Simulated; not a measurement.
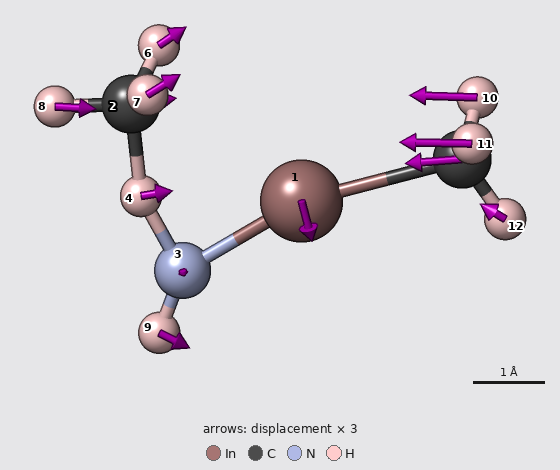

This is a constrained relaxation of C$_{2}$H$_{8}$InN. The starting structure is drawn; purple arrows show the displacements, magnified 3 times. The two geometries are superimposed by the best rigid fit.

A ball-and-stick model, seen at a tilt.

The reaction that was planned forms C2–H4 and breaks In1–C2, N3–H4 (atoms numbered from 1 in input order).

Computed with RKS PBE0-D4/def2-SVP. Settings: held fixed: the distance between atoms 2 (C) and 4 (H), the distance between atoms 1 (In) and 2 (C), the distance between atoms 3 (N) and 4 (H), counting from 1; force threshold 0.04 eV/Å; at most 150 steps.

Q: Describe the change and its energy.

A: The largest move after the best rigid fit is that of an H atom, 0.35 Å. By element the largest moves are H 0.35 Å, C 0.28 Å, In 0.22 Å, N 0.03 Å. Near-neighbour distances that change, for instance: C–In 2.374 → 2.135 Å, In–N 2.013 → 1.957 Å, C–H 1.085 → 1.106 Å, H–N 1.018 → 1.024 Å. Among the angles between lasting bonds that change: H–N–H 133.2° → 148.7°, In–N–H 142.1° → 128.7°, N–In–C 163.4° → 176.0°. Over 5 geometry steps the energy falls by 43.0 kJ/mol. Largest force component left free by the constraints: 1.6 eV/Å at the start, 0.019 eV/Å at the end.

Cost: the PBE0-D4/def2-SVP run behind this (12 atoms in its input) took 6.5 s on 8 threads of Arm Neoverse V2. Command: `dft run in.yaml --threads 8 --pin off --events-out ev --progress --plain --max-ram 19148MiB`. The host was shared, and the program was a development build.
